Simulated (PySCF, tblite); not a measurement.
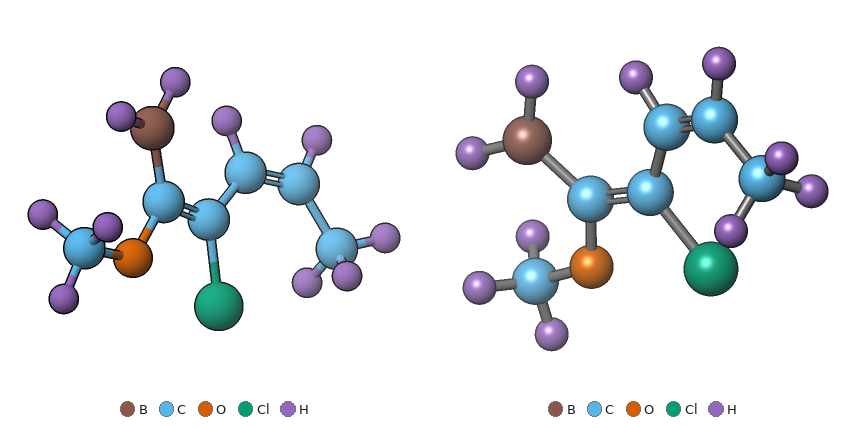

Both panels show the same species.

Computed geometry: GFN2-xTB optimisation. A GFN2-xTB frequency run at this geometry shows a minimum.

Description:

The molecule is C6H10BClO. As SMILES it reads `B/C(OC)=C(Cl)\C=C/C`. It has no ring. Among its groups: ether, alkene, C–Cl bond, B–H bond. The point group is C1. Coordination: 1 B trigonal planar; 4 C trigonal planar; 1 O bent; 2 C tetrahedral.

More results for the same structure follow; atom numbers are the same in all pictures, views and colours differ.

**Dipole moment**

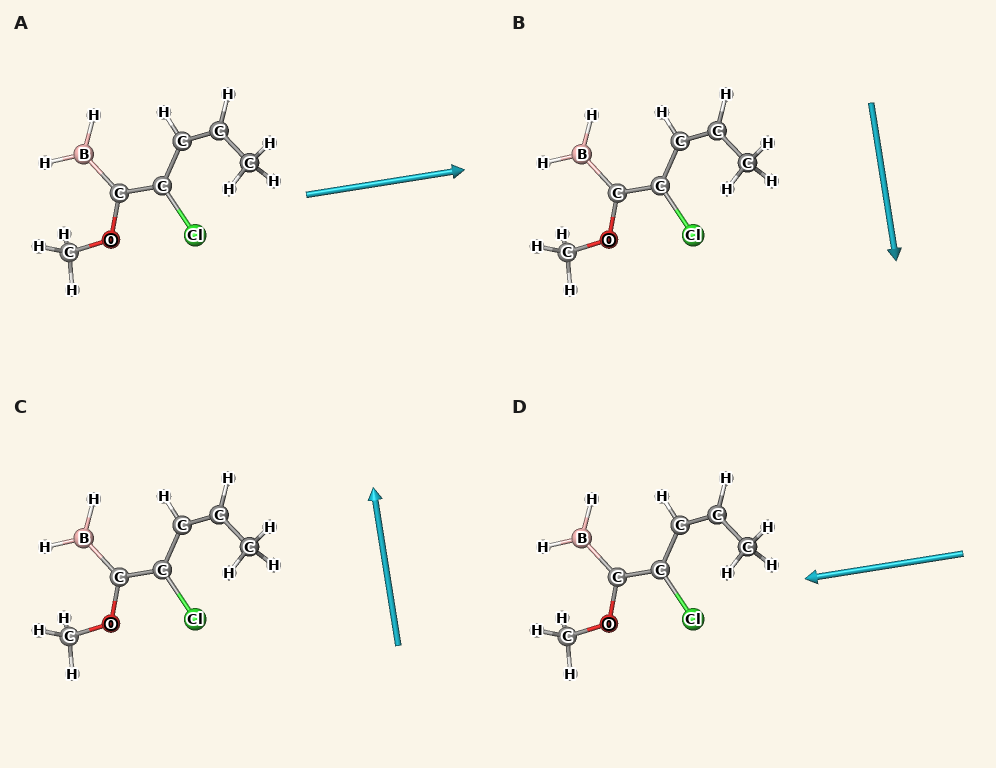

The same molecule four times, each with an arrow. A GFN2-xTB frequency run at this geometry shows a minimum. Method: PBE0/pcSseg-1, gas phase (PySCF 2.14.0).

Which arrow points along the dipole moment, from the negative to the positive end?

Answer. C. The dipole moment is 0.65 D.

**NMR shielding**

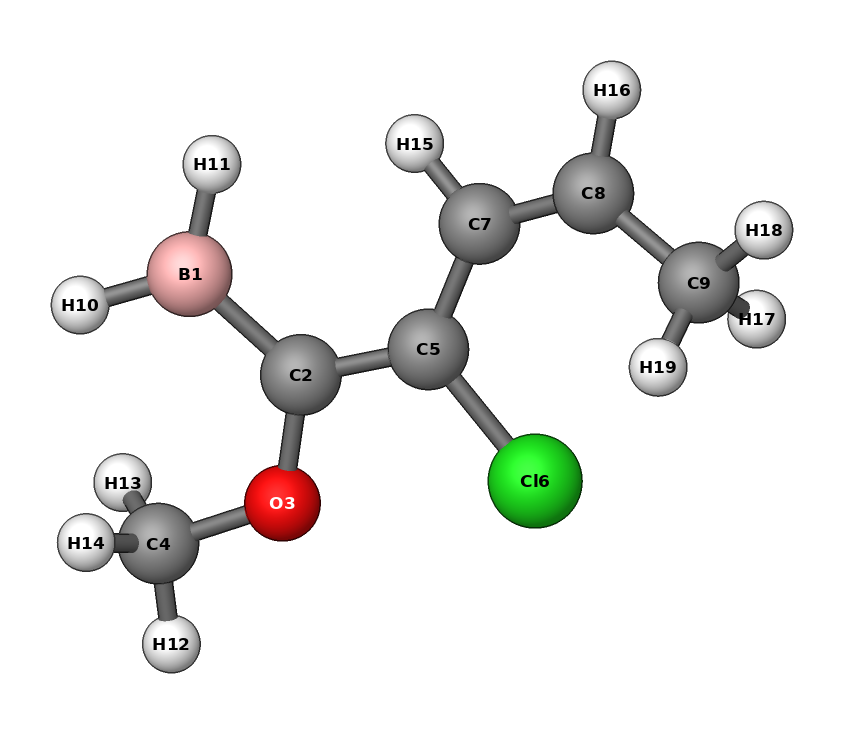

A GFN2-xTB frequency run at this geometry shows a minimum. Method: GIAO PBE0/pcSseg-1 NMR shielding, non-relativistic, gas phase (PySCF 2.14.0). Principal shieldings σ11 ≤ σ22 ≤ σ33, span Ω = σ33 − σ11, skew κ = 3(σiso − σ22)/Ω.

Give the shielding tensors of the B atoms.

```
atom   σ11  σ22    σ33  σiso      Ω     κ
  B1  −6.7  3.6  139.9  45.6  146.6  0.86
```

Shieldings and span in ppm.

**Quadrupole coupling**

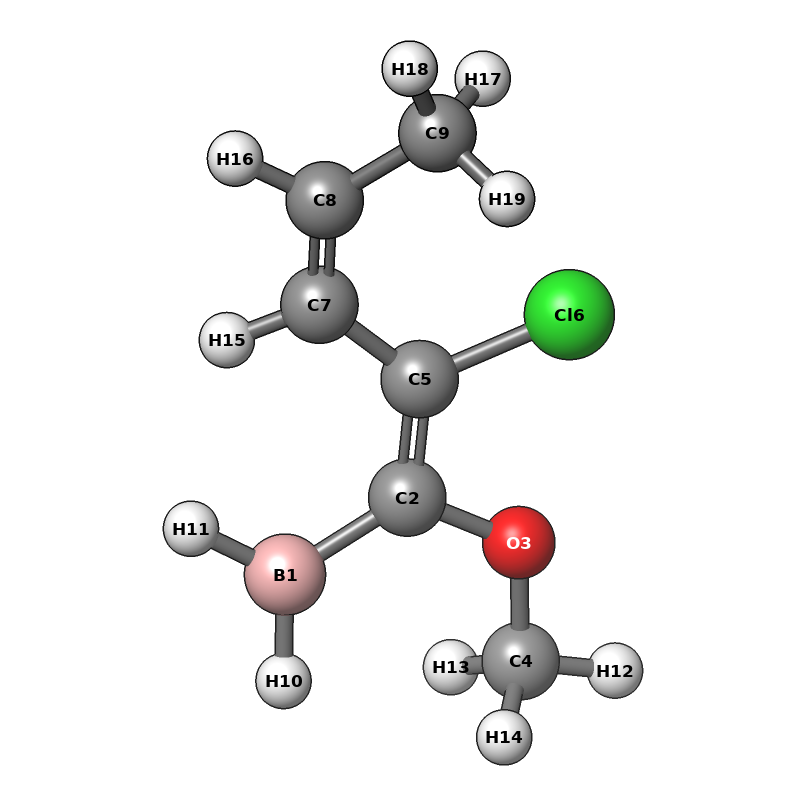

A GFN2-xTB frequency run at this geometry shows a minimum. Electric field gradients from the ground-state density, PBE0/pcSseg-1 (PySCF 2.14.0), non-relativistic apart from any core potentials.

Give the largest field-gradient component, the quadrupole coupling constant and the asymmetry for 11B at B1 (Q = 40.59 mb), 17O at O3 (Q = −25.6 mb), 35Cl at Cl6 (Q = −81.7 mb), 2H at H10 (Q = 2.86 mb), 2H at H11 (Q = 2.86 mb).

```tsv
atom	V_zz (a.u.)	e²qQ/h (MHz)	η
B1	0.548	5.23	0.08
O3	1.953	−11.75	0.63
Cl6	3.817	−73.3	0.31
H10	0.244	0.164	0.08
H11	0.247	0.166	0.07
```

**Charges**

The questions are on ESP-fitted charges. A GFN2-xTB frequency run at this geometry shows a minimum. Properties computed with PBE0/pcSseg-1, gas phase (PySCF 2.14.0).

Give the ESP-fitted charges atom by atom.

| atom | value (e) |
| --- | --- |
| B1 | 0.21 |
| C2 | 0.12 |
| O3 | −0.30 |
| C4 | −0.19 |
| C5 | 0.13 |
| Cl6 | −0.05 |
| C7 | −0.48 |
| C8 | 0.17 |
| C9 | −0.44 |
| H10 | −0.11 |
| H11 | −0.11 |
| H12 | 0.13 |
| H13 | 0.11 |
| H14 | 0.12 |
| H15 | 0.20 |
| H16 | 0.07 |
| H17 | 0.14 |
| H18 | 0.12 |
| H19 | 0.15 |

The geometry is semi-empirical. Around B such bond lengths and angles can be off by a tenth of an ångström or more and by several degrees, and values that hang on the shape move with them.

Wall-clock with 19 atoms in the input: PBE0/pcSseg-1 NMR shielding in PySCF, 93 s, on one thread of Arm Neoverse N1. The hosts were shared with other jobs.
